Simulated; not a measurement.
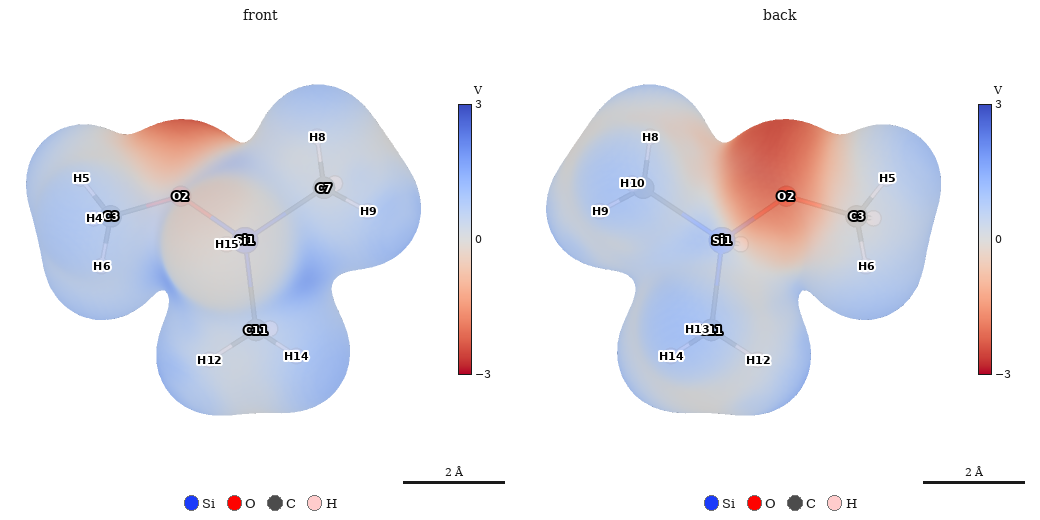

The picture shows: C3H10OSi. The molecular electrostatic potential painted on the density surface at 0.004 e/bohr³, seen from the front and from behind; the colour scale runs from red (negative) to blue (positive).

These are results of RKS PBE/6-31G, not measurements.

The calculation's input:

```
crystal:
  periodic: [false, false, false]
  atoms:
    - { symbol: Si, position_ang: [0.0, 0.0, 0.0] }
    - { symbol: O, position_ang: [0.0, 0.0, 1.68] }
    - { symbol: C, position_ang: [-1.1112, -0.3437, 2.4945] }
    - { symbol: H, position_ang: [-1.814, -0.9775, 1.9143] }
    - { symbol: H, position_ang: [-0.7584, -0.9037, 3.3856] }
    - { symbol: H, position_ang: [-1.6313, 0.5809, 2.8212] }
    - { symbol: C, position_ang: [1.7634, 0.0, -0.6227] }
    - { symbol: H, position_ang: [2.1111, -1.0463, -0.7509] }
    - { symbol: H, position_ang: [1.8119, 0.5276, -1.5981] }
    - { symbol: H, position_ang: [2.4154, 0.5187, 0.1108] }
    - { symbol: C, position_ang: [-0.8808, 1.5259, -0.6227] }
    - { symbol: H, position_ang: [-1.9334, 1.2723, -0.8671] }
    - { symbol: H, position_ang: [-0.8624, 2.3106, 0.1622] }
    - { symbol: H, position_ang: [-0.3704, 1.9025, -1.5336] }
    - { symbol: H, position_ang: [-0.6877, -1.1914, -0.4862] }
basis:
  gaussian: { orbitals: "6-31G" }
hamiltonian:
  xc: pbe
relax:
  f_tol: 0.02
  max_steps: 40
output:
  orbitals: {}
```

Command:

```sh
dft run input.yaml --threads 1 --pin off --max-ram 2048MiB --backend cpu --events-out ev --progress --plain --runs-dir out
```

The fields are those of the run's last geometry, not of the input's.

Q: Describe the electrostatic potential map.

A: The most negative region (about −2.4 V) lies over O2, the most positive (about +1.4 V) over Si1. O2 is a likely acceptor of a hydrogen bond.

Run time: the PBE/6-31G relaxation behind this (15 atoms in its input) took 60 s (wall time) on one thread of Arm Neoverse V1, with a peak memory of 0.15 GiB. The host was shared, so the time is rough. The program was a development build.
